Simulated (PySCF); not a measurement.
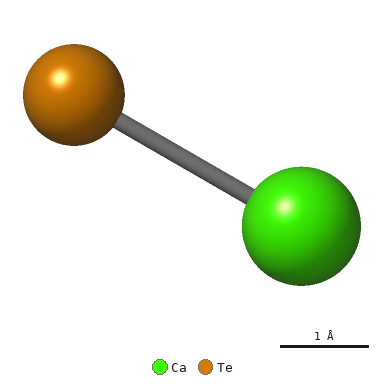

A diatomic species, drawn at its M06/STO-3G (UKS) bond length. State: charge +1, doublet. Singly occupied orbitals: π↑. Program: PySCF 2.14.0; non-relativistic.

Give the equilibrium distance, the harmonic wavenumber and the dissociation energy to ground-configuration atoms with M06/STO-3G (UKS); MP2/STO-3G (ROHF); r2SCAN/STO-3G (UKS).

The species is CaTe(+).

```csv
level,r_e (Å),ω_e (cm⁻¹),D_e (eV)
M06/STO-3G (UKS),2.988,248,1.89
MP2/STO-3G (ROHF),3.031,244,1.12
r2SCAN/STO-3G (UKS),3.009,245,1.84
```
